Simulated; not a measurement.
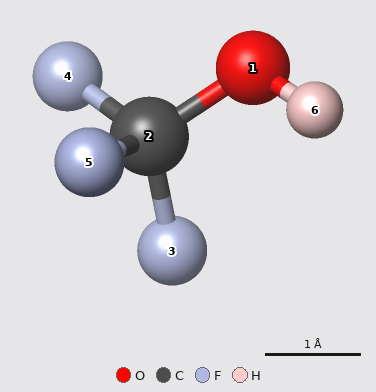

Starting structure of CHF3O. A ball-and-stick model, seen at a tilt.

The run prepares the start of a later molecular dynamics calculation, from a guessed geometry.

Computed with RKS BHLYP/def2-SVP.

The input:
```yaml
crystal:
  periodic: [false, false, false]
  atoms:
    - { symbol: O, position_ang: [-0.27263, 0.23664, 1.01924] }
    - { symbol: C, position_ang: [0.1234, -0.21325, -0.15557] }
    - { symbol: F, position_ang: [-0.87841, -0.29836, -1.05118] }
    - { symbol: F, position_ang: [0.65083, -1.41766, -0.03477] }
    - { symbol: F, position_ang: [1.04634, 0.57574, -0.73732] }
    - { symbol: H, position_ang: [-0.66953, 1.11688, 0.9596] }
basis:
  gaussian: { orbitals: def2-SVP }
hamiltonian:
  xc: { name: BHLYP }
relax:
  f_tol: 0.02
  max_steps: 40
```

Launched with:
```bash
dft run input.yaml --threads 1 --pin off --max-ram 2048MiB --backend cpu --events-out ev --progress --plain --runs-dir out
```

Predict the outcome.

After 4 geometry steps the energy has fallen by 3.83 kJ/mol. Largest force component: 1.6 eV/Å at the start, 0.015 eV/Å at the end. H6 moves most after the best rigid fit: 0.036 Å. Largest moves by element: H 0.036 Å, F 0.021 Å, C 0.015 Å, O 0.008 Å. Some distances before and after: C2–F3 1.346 → 1.326 Å, C2–F4 1.320 → 1.308 Å, O1–C2 1.319 → 1.330 Å, O1–H6 0.967 → 0.958 Å. Bond angles that change, for instance: C2–O1–H6 112.3° → 109.9°.

The structure at the end:

```xyz
6

O    -0.2704    0.2289    1.0197
C     0.1257   -0.2138   -0.1706
F    -0.8793   -0.2904   -1.0326
F     0.6446   -1.4059   -0.0273
F     1.0351    0.5803   -0.7196
H    -0.6557    1.1010    0.9305
```

Time and hardware: the BHLYP/def2-SVP relaxation behind this (6 atoms in its input) took 13 s of wall time on one thread of Arm Neoverse V2, with a peak memory of 0.14 GiB. The host was shared with other jobs. The program was a development build.
